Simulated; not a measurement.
# TaO3: single-point calculation

System: TaO3 (4 atoms in the cell).
Method: DFT PBE, scalar-relativistic, plane waves, PAW, spin-polarised.

The structure was built on a prototype by a generator; it need not be a known phase. It belongs to a series of runs on one base structure; here: TiAl3 (D0_22) type (I4/mmm, No. 139). Figures and captions count atoms from 1; the log counts them from 0 in places.

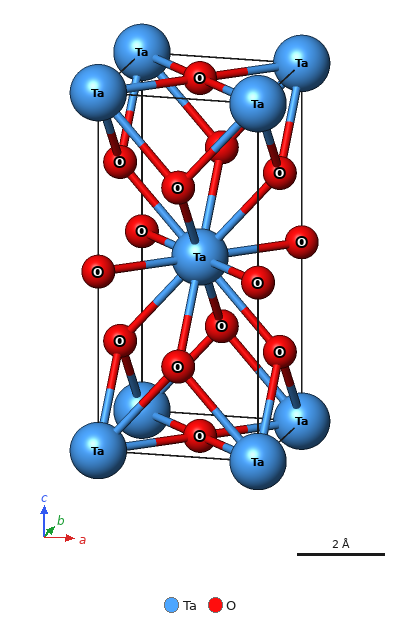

Fig. 1: The structure as given in the input (ball-and-stick view of the cell 2 times as large as that of the calculation, set on its symmetry axes, seen slightly off an axis).

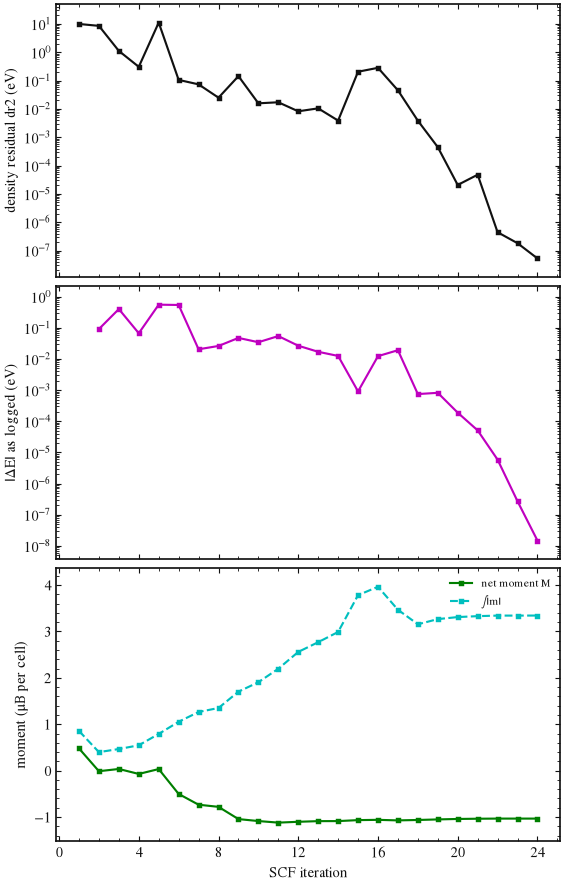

Fig. 2: Convergence of the self-consistent field: density residual dr2, size of the energy change and magnetic moment against the SCF iteration. The residual falls unevenly and jumps up by a factor of two or more 4 times on the way down. The net moment goes from 0.5 to −1.0 μB per cell.

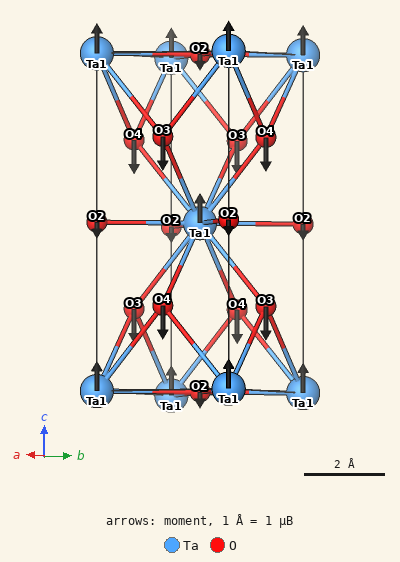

Fig. 3: Magnetic moments of the sites as black arrows (ball-and-stick view of the cell 2 times as large as that of the calculation, set on its symmetry axes, seen at an oblique angle; atoms are numbered from 1 in the order of the input); small moments hardly show. The run is collinear, so the axis drawn is arbitrary. Site moments: O3, O4 (−0.87 μB); Ta1 (0.77 μB); O2 (−0.42 μB). They are counted near the atoms and needn't add up to the moment of the cell.

The input and output of the run follow.

### Input file
```yaml
crystal:
  lattice:
    - [-1.9105251856, 1.9105251856, 4.2676666483]
    - [1.9105251856, -1.9105251856, 4.2676666483]
    - [1.9105251856, 1.9105251856, -4.2676666483]
  atoms:
    - { symbol: Ta, position: [0.0, 0.0, 0.0], spin: 1.0 }
    - { symbol: O, position: [0.5, 0.5, 0.0] }
    - { symbol: O, position: [0.25, 0.75, 0.5] }
    - { symbol: O, position: [0.75, 0.25, 0.5] }
basis:
  ecutwfc: 420
kpoints:
  mp_grid: { grid: [6, 6, 6] }
hamiltonian:
  xc: pbe
scf:
  occupations: { method: gaussian, width: 0.1 }
  lower_state_search: "off"
output:
  forces: true
  stress: true
  eigenvalues: true
  populations: true
magnetization:
  spin_polarized: true
```

Command:
```bash
dft run input.yaml --threads 1 --pin off --max-ram 2560MiB --backend cpu --events-out ev --progress --plain --runs-dir out
```

### The program's output
```
Engine: dft, x86_64-unknown-linux-gnu
Pseudopotentials: kind: paw
Pseudopotential: Ta, paw, valence charge 13, recommended cutoff 420 eV (normal), Ta.paw
Pseudopotential: O, paw, valence charge 6, recommended cutoff 420 eV (normal), O.paw
Functional definition: PBE
  parameter kappa = 0.804
  parameter beta = 0.06672455060314922
  exchange = pbe_x(kappa = kappa, mu = beta*pi^2/3)
  correlation = pbe_c(beta = beta)
Crystal: 4 atoms, lattice volume = 62.310 Å³
Basis set: ecut = 420 eV, 1203 PW (Γ), exchange–correlation on 72×72×72 points (8 copies of the dense FFT grid, shifted against one another)
Bands: 20, of which v1, the nominal top of the filled ones, is band 16 counted from 1 (15 counted from 0)
Symmetry: 16 space group operations
Space group: I4/mmm (ITA 139), of the structure as read, at distance tolerance 4.0e-5 Å
Magnetic group: BNS 139.531 (UNI 1191), of the structure as read, at distance tolerance 4.0e-5 Å
k-points: 30 of 216
Non-local potential: Ta, projectors of the file, l = 0: 3, l = 1: 2, l = 2: 2, l = 3: 1
Non-local potential: O, projectors of the file, l = 0: 2, l = 1: 2, l = 2: 1
PAW form: soft (Blöchl's): semilocal exchange-correlation on the pseudo side does not see the compensation charge
PAW one-centre angular grid: Ta, 590 points (default); XC on 64 Gauss nodes
PAW one-centre angular grid: O, 110 points (default); XC on 64 Gauss nodes
Initial density: superposition of atomic densities (chi_scale 0.1, normalization cell, long waves kept (reshape's long-wave potential 0.02 eV rms))
Starting moments: Σ|m| = 1 μB on 1 of 4 sites
Initial wavefunctions: pseudopotential atomic-orbital guess
Functional: x = pbe(κ = 0.804, μ = 0.2195149727645171), c = pbe(β = 0.06672455060314922)
SCF iter   1: F=—  HF=-11624.975001 eV  |F-HF|=—  |Δ(HF+E_count)|=         —  Δρ=6.13e-2 (↑5.85e-2 ↓6.13e-2)  dr2=1.00e1  dr2_m=1.50e-1  M=0.479 μB ∫|m|=0.856 μB  β_m=0.30  ethr=3.10e-3  ⟨swp⟩=5.7  Hψ=4706  notcnv=0
preconditioner: auto → Kerker (q_TF=auto, 2.429 Å⁻¹)  [metal: Δε(μ)=0.002 eV  Ē_g=6.676 eV  σ=0.100 eV  W_gap=0.01  n_scr=14 (ndim 8)  ℏωp=22.6 eV  f_vac=0.000  D(μ)=4.59/eV (n_scr^D=44)]
spin=Collinear: Kerker preconditioning applied to the charge; magnetization (m = ρ↑ − ρ↓) channel mixes plain (no charge-response kernel on spin).
SCF iter   2: F=—  HF=-11624.883053 eV  |F-HF|=—  |Δ(HF+E_count)|=   9.19e-2  Δρ=5.41e-2 (↑5.41e-2 ↓4.99e-2)  dr2=8.58e0  dr2_m=1.97e-1  M=-0.012 μB ∫|m|=0.399 μB  β_m=0.30  ethr=3.10e-3  ⟨swp⟩=2.0  Hψ=2618  notcnv=0  defer=2
SCF iter   3: F=—  HF=-11624.479736 eV  |F-HF|=—  |Δ(HF+E_count)|=   4.03e-1  Δρ=2.34e-2 (↑2.34e-2 ↓2.10e-2)  dr2=1.12e0  dr2_m=8.52e-2  M=0.036 μB ∫|m|=0.466 μB  β_m=0.30  ethr=3.10e-3  ⟨swp⟩=2.1  Hψ=1950  notcnv=0  defer=2
SCF iter   4: F=—  HF=-11624.412365 eV  |F-HF|=—  |Δ(HF+E_count)|=   6.74e-2  Δρ=1.54e-2 (↑1.54e-2 ↓1.51e-2)  dr2=3.07e-1  dr2_m=5.36e-2  M=-0.071 μB ∫|m|=0.546 μB  β_m=0.30  ethr=3.10e-3  ⟨swp⟩=1.2  Hψ=1545  notcnv=0
SCF iter   5: F=—  HF=-11624.969667 eV  |F-HF|=—  |Δ(HF+E_count)|=   5.57e-1  Δρ=6.31e-2 (↑6.31e-2 ↓6.02e-2)  dr2=1.12e1  dr2_m=2.36e-2  M=0.034 μB ∫|m|=0.791 μB  β_m=1.00  ethr=9.91e-4  ⟨swp⟩=2.5  Hψ=2196  notcnv=0
SCF iter   6: F=—  HF=-11624.424882 eV  |F-HF|=—  |Δ(HF+E_count)|=   5.45e-1  Δρ=1.57e-2 (↑1.57e-2 ↓9.85e-3)  dr2=1.06e-1  dr2_m=7.70e-2  M=-0.502 μB ∫|m|=1.053 μB  β_m=0.30  ethr=9.91e-4  ⟨swp⟩=2.3  Hψ=2299  notcnv=0
SCF iter   7: F=—  HF=-11624.445472 eV  |F-HF|=—  |Δ(HF+E_count)|=   2.06e-2  Δρ=1.63e-2 (↑1.63e-2 ↓1.48e-2)  dr2=7.38e-2  dr2_m=1.19e-1  M=-0.734 μB ∫|m|=1.264 μB  β_m=0.30  ethr=3.41e-4  ⟨swp⟩=1.1  Hψ=1306  notcnv=0
Mixer restart at iter 7: flushing history
spin-set hold released at iteration 7 (site moments contracting): the magnetisation degrees of freedom join the quasi-Newton model from the next iteration; the mixer history was flushed
SCF iter   8: F=—  HF=-11624.471778 eV  |F-HF|=—  |Δ(HF+E_count)|=   2.63e-2  Δρ=1.36e-2 (↑1.36e-2 ↓1.26e-2)  dr2=2.50e-2  dr2_m=9.19e-2  M=-0.780 μB ∫|m|=1.350 μB  β_m=0.50  ethr=2.38e-4  ⟨swp⟩=2.0  Hψ=1614  notcnv=0
SCF iter   9: F=—  HF=-11624.519501 eV  |F-HF|=—  |Δ(HF+E_count)|=   4.77e-2  Δρ=1.75e-2 (↑1.65e-2 ↓1.75e-2)  dr2=1.44e-1  dr2_m=1.35e-1  M=-1.044 μB ∫|m|=1.702 μB  β_m=0.17  ethr=8.05e-5  ⟨swp⟩=2.0  Hψ=1892  notcnv=0
SCF iter  10: F=—  HF=-11624.554185 eV  |F-HF|=—  |Δ(HF+E_count)|=   3.47e-2  Δρ=1.46e-2 (↑1.46e-2 ↓1.15e-2)  dr2=1.58e-2  dr2_m=9.54e-2  M=-1.086 μB ∫|m|=1.905 μB  β_m=0.84  ethr=8.05e-5  ⟨swp⟩=2.0  Hψ=1989  notcnv=0  defer=1
SCF iter  11: F=—  HF=-11624.608857 eV  |F-HF|=—  |Δ(HF+E_count)|=   5.47e-2  Δρ=1.03e-2 (↑6.12e-3 ↓1.03e-2)  dr2=1.72e-2  dr2_m=3.73e-2  M=-1.120 μB ∫|m|=2.196 μB  β_m=0.92  ethr=5.10e-5  ⟨swp⟩=2.1  Hψ=2086  notcnv=0  defer=1
SCF iter  12: F=—  HF=-11624.635702 eV  |F-HF|=—  |Δ(HF+E_count)|=   2.68e-2  Δρ=8.78e-3 (↑8.78e-3 ↓7.50e-3)  dr2=8.25e-3  dr2_m=3.60e-2  M=-1.102 μB ∫|m|=2.558 μB  β_m=0.26  ethr=5.10e-5  ⟨swp⟩=2.0  Hψ=2001  notcnv=0  defer=1
SCF iter  13: F=—  HF=-11624.652797 eV  |F-HF|=—  |Δ(HF+E_count)|=   1.71e-2  Δρ=7.00e-3 (↑6.07e-3 ↓7.00e-3)  dr2=1.05e-2  dr2_m=2.13e-2  M=-1.088 μB ∫|m|=2.768 μB  β_m=0.12  ethr=2.66e-5  ⟨swp⟩=2.0  Hψ=1828  notcnv=0  defer=1
SCF iter  14: F=—  HF=-11624.665361 eV  |F-HF|=—  |Δ(HF+E_count)|=   1.26e-2  Δρ=4.64e-3 (↑4.64e-3 ↓3.44e-3)  dr2=3.88e-3  dr2_m=8.37e-3  M=-1.087 μB ∫|m|=2.988 μB  β_m=0.36  ethr=2.66e-5  ⟨swp⟩=2.1  Hψ=1949  notcnv=0  defer=1
SCF iter  15: F=—  HF=-11624.666275 eV  |F-HF|=—  |Δ(HF+E_count)|=   9.14e-4  Δρ=9.86e-3 (↑4.81e-3 ↓9.86e-3)  dr2=2.06e-1  dr2_m=1.14e-2  M=-1.066 μB ∫|m|=3.781 μB  β_m=0.79  ethr=1.25e-5  ⟨swp⟩=2.6  Hψ=2544  notcnv=0  defer=1  recentre
SCF iter  16: F=—  HF=-11624.653833 eV  |F-HF|=—  |Δ(HF+E_count)|=   1.24e-2  Δρ=1.32e-2 (↑5.43e-3 ↓1.32e-2)  dr2=2.83e-1  dr2_m=2.52e-2  M=-1.060 μB ∫|m|=3.962 μB  β_m=0.90  ethr=1.25e-5  ⟨swp⟩=2.1  Hψ=2136  notcnv=0
SCF iter  17: F=—  HF=-11624.673014 eV  |F-HF|=—  |Δ(HF+E_count)|=   1.92e-2  Δρ=4.09e-3 (↑3.24e-3 ↓4.09e-3)  dr2=4.55e-2  dr2_m=2.44e-3  M=-1.072 μB ∫|m|=3.467 μB  β_m=0.95  ethr=1.25e-5  ⟨swp⟩=2.1  Hψ=2374  notcnv=0  defer=1
SCF iter  18: F=—  HF=-11624.672263 eV  |F-HF|=—  |Δ(HF+E_count)|=   7.51e-4  Δρ=1.62e-3 (↑4.19e-4 ↓1.62e-3)  dr2=3.85e-3  dr2_m=2.40e-4  M=-1.063 μB ∫|m|=3.154 μB  β_m=0.86  ethr=1.25e-5  ⟨swp⟩=2.0  Hψ=2122  notcnv=0  defer=1
SCF iter  19: F=—  HF=-11624.673087 eV  |F-HF|=—  |Δ(HF+E_count)|=   8.24e-4  Δρ=5.07e-4 (↑3.95e-4 ↓5.07e-4)  dr2=4.49e-4  dr2_m=5.50e-5  M=-1.051 μB ∫|m|=3.265 μB  β_m=0.93  ethr=1.24e-5  ⟨swp⟩=1.8  Hψ=1604  notcnv=0  defer=1
SCF iter  20: F=—  HF=-11624.673277 eV  |F-HF|=—  |Δ(HF+E_count)|=   1.90e-4  Δρ=1.90e-4 (↑1.38e-4 ↓1.90e-4)  dr2=2.07e-5  dr2_m=1.32e-5  M=-1.041 μB ∫|m|=3.309 μB  β_m=0.97  ethr=1.45e-6  ⟨swp⟩=2.1  Hψ=1714  notcnv=0  defer=1
SCF iter  21: F=—  HF=-11624.673328 eV  |F-HF|=—  |Δ(HF+E_count)|=   5.13e-5  Δρ=1.66e-4 (↑1.66e-4 ↓1.04e-4)  dr2=4.76e-5  dr2_m=2.91e-6  M=-1.036 μB ∫|m|=3.329 μB  β_m=0.97  ethr=6.68e-8  ⟨swp⟩=2.0  Hψ=2154  notcnv=0  defer=1
SCF iter  22: F=—  HF=-11624.673334 eV  |F-HF|=—  |Δ(HF+E_count)|=   5.90e-6  Δρ=2.11e-5 (↑2.11e-5 ↓1.14e-5)  dr2=4.44e-7  dr2_m=5.39e-8  M=-1.033 μB ∫|m|=3.341 μB  β_m=0.98  ethr=6.68e-8  ⟨swp⟩=2.0  Hψ=2069  notcnv=0  defer=1
SCF iter  23: F=—  HF=-11624.673334 eV  |F-HF|=—  |Δ(HF+E_count)|=   2.72e-7  Δρ=8.75e-6 (↑8.75e-6 ↓4.94e-6)  dr2=1.82e-7  dr2_m=4.51e-9  M=-1.033 μB ∫|m|=3.341 μB  β_m=0.99  ethr=1.43e-9  ⟨swp⟩=2.0  Hψ=2094  notcnv=0  defer=1
SCF iter  24: F=-11624.673334 eV  HF=-11624.673334 eV  |F-HF|=3.89e-8  |Δ(HF+E_count)|=   1.49e-8  Δρ=5.88e-6 (↑5.88e-6 ↓2.18e-6)  dr2=5.27e-8  dr2_m=2.71e-9  M=-1.033 μB ∫|m|=3.342 μB  ethr=3.23e-10  ⟨swp⟩=3.2  Hψ=3475  notcnv=0
the search or the solves at the SCF's close seem to have found levels that the self-consistency loop had missed (the run counts 2). By its estimate they hold under 1e-12 electrons; where the run keeps them, the occupations were computed again with them
SCF 1 converged in 24 iterations: F = -11624.673334 eV  dr2 = 5.27e-8
  greatest PAW one-centre occupation: 0.999 electrons in one spin orbital (limit 2), on the Ta atom at site 0 (counted from 0), in its partial waves of l = 0
SCF converged after 24 iterations
Magnetization: -1.0329 μB (14.9836 up, 16.0164 down)
Absolute magnetization: 3.3417 μB (∫|ρ↑−ρ↓|, with the PAW one-centre terms)
Spin contamination: 0.5724 ħ² per cell (⟨S²⟩ above its minimum at these occupations)
Per-site moments (μB) at R_I (Å): [(0.7657069347138936, 1.114529884351494), (-0.4221564730851444, 1.114529884351494), (-0.8708579869786832, 1.114529884351494), (-0.8708579869786831, 1.114529884351494)]
Free energy (F): -11624.673334 eV
Harris-Foulkes:  -11624.673334 eV  (|F-HF|=3.89e-8)
Internal energy: -11624.656890 eV  (E = F + TS)
E sigma→0 (E₀):  -11624.665112 eV
Entropy (-TS):   -0.016444 eV (-4.111 meV/atom)
Fermi energy:    5.967253 eV
--- Per-component energies (eV) ---
  E_band       = -315.646978
  E_kinetic    = 847.658790
  E_local      = -1736.005608  (includes V_loc(G=0)·N_el)
  E_nonlocal   = 154.703230
  E_hartree    = 547.655625
  E_xc         = -425.213910
  E_vxc        = -466.790295  (∫ρ·V_xc dr)
  E_paw        = -8862.896002  (= ΣΔE_a)
  E_vpaw       = -210.531633  (= ΣTr[D̂ρ^β])
  E_aug_tail   = 0.006886  (compensation charges beyond the density's cutoff)
  E_ewald      = -2150.565901
  E_smearing   = -0.016444  (= −TS)
  E_closure    = 0.000000  (closes the sum)
  Σ components = -11624.673334   (vs F -11624.673334, Δ=0.00e0)
--- Forces (eV/Å), atoms counted from 1 ---
  atom   1  Ta     0.00000000     0.00000000    -0.00000000
  atom   2  O     -0.00000000    -0.00000000     0.00000000
  atom   3  O      0.00000000    -0.00000000     0.00000000
  atom   4  O      0.00000000    -0.00000000     0.00000000
  max |Σ_I F_I| component: 3.47e-18 eV/Å
--- Stress (GPa, compression-positive) ---
      -41.041471       0.000000       0.000000
        0.000000     -41.041471       0.000000
        0.000000       0.000000     -45.676565
  P = ⅓ Tr σ = -42.5865 GPa (-425.865 kbar)
--- Band table (eV; the first three rows and the last of 60) ---
  k-point 0 ↑: bands = ["-64.9997", "-31.2397", "-31.2397", "-31.2120", "-10.9097", "-9.6627", "-8.9443", "2.9722", "3.1137", "3.5408", "3.5408", "3.9108", "3.9108", "5.4945", "6.1669", "6.2720", "6.6528", "6.6528", "6.7852", "7.0566"]
  k-point 1 ↑: bands = ["-64.9994", "-31.2468", "-31.2462", "-31.2110", "-10.7303", "-9.6308", "-9.1027", "2.6529", "2.6733", "2.6891", "3.8370", "4.0924", "4.6669", "5.0065", "5.9912", "6.0508", "6.5896", "7.0738", "7.3507", "7.4635"]
  k-point 2 ↑: bands = ["-64.9988", "-31.2601", "-31.2591", "-31.2091", "-10.4094", "-9.5745", "-9.3969", "2.3878", "2.5414", "2.6741", "3.3798", "3.7226", "5.2901", "5.4114", "5.8302", "6.3016", "6.3925", "7.1211", "7.2626", "7.6703"]
  k-point 29 ↓: bands = ["-64.5757", "-30.6677", "-30.6677", "-30.5948", "-11.5273", "-11.0843", "-10.4762", "2.0684", "2.5384", "2.5384", "4.0531", "4.0694", "4.0694", "4.1381", "4.7568", "4.7568", "5.5374", "6.4832", "6.9001", "7.2453"]
--- Löwdin populations: 4 sites ---
  site symbol       q [e]    m [muB]
     0     Ta     11.3997     1.1720
     1      O      6.5722    -0.4471
     2      O      6.4404    -0.9012
     3      O      6.4404    -0.9012
  spilling = 0.004751 (of n_electrons = 31.000000)
```

### File populations.tsv
```
# site	symbol	l	j	q_up	q_dn
# orbitals = lowdin
# n_electrons = 31.000000
# spilling = 0.004751
0	Ta	0_5S	-	0.997849	0.997676
0	Ta	0_6S	-	0.340382	0.244781
0	Ta	1_5P	-	2.998075	2.997690
0	Ta	2_5D	-	1.949536	0.873705
1	O	0_2S	-	0.958687	0.954300
1	O	1_2P	-	2.103880	2.555348
2	O	0_2S	-	0.976942	0.974118
2	O	1_2P	-	1.792670	2.696676
3	O	0_2S	-	0.976942	0.974118
3	O	1_2P	-	1.792670	2.696676
```

### Results in brief

- outcome: converged
- space group (tolerance 0.01 Å): I4/mmm (139)
- electrons treated: 31
- free energy: −11624.6733 eV
- Fermi energy: 5.967 eV
- gap on the k-point mesh: none (metallic)
- net moment of the cell: −1.03 μB
- integrated absolute moment: 3.34 μB
- pressure: −42.59 GPa
- largest force (length of the vector): under 0.001 eV/Å
- hardware: 1 thread of Intel Xeon (Granite Rapids), 192 GiB of memory available, shared host
- wall time: 4.8 s
- peak memory: 0.4 GiB

### Notes

Spin–orbit coupling is left out, which matters for Ta. The cell is under a tension of 43 GPa at this level, so it is not at its equilibrium volume.
